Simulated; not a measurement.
# Neighbours in SnO, shell by shell

SnO in the trigonal space group R3m, a = 4.140 Å and c = 7.041 Å. The picture shows the structure after relaxing cell and atoms with PBEsol.

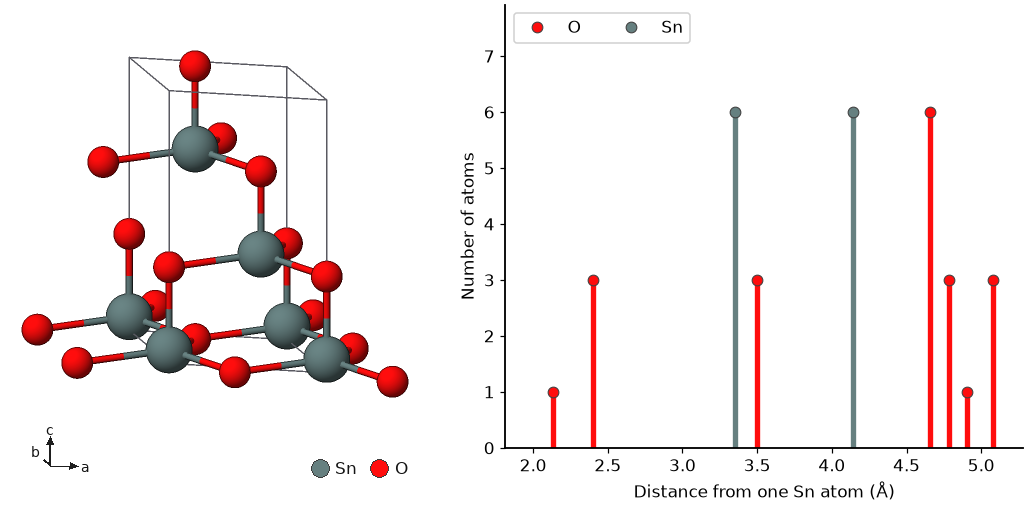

Counting outward from one Sn, the atoms come in shells: 1 O at 2.13 Å, 3 O at 2.40 Å, 6 Sn at 3.35 Å and 3 O at 3.50 Å. These are the distances at which a pair distribution function of the crystal peaks. The nearest other Sn atoms lie 3.35 Å away, 1.57 times as far as the first shell.

```
distance (Å)  element  atoms
       2.135        O      1
       2.399        O      3
       3.350       Sn      6
       3.502        O      3
       4.140       Sn      6
       4.658        O      6
       4.785        O      3
       4.906        O      1
       5.079        O      3
```

This arrangement was built for the calculation; it isn't taken from a measured crystal.

Measured cost: 3.2 s on 4 threads of Arm Neoverse V2, shared host (cell relaxation, PBEsol, SnO, 2 atoms, k-mesh 9×9×9, cutoff 420 eV).
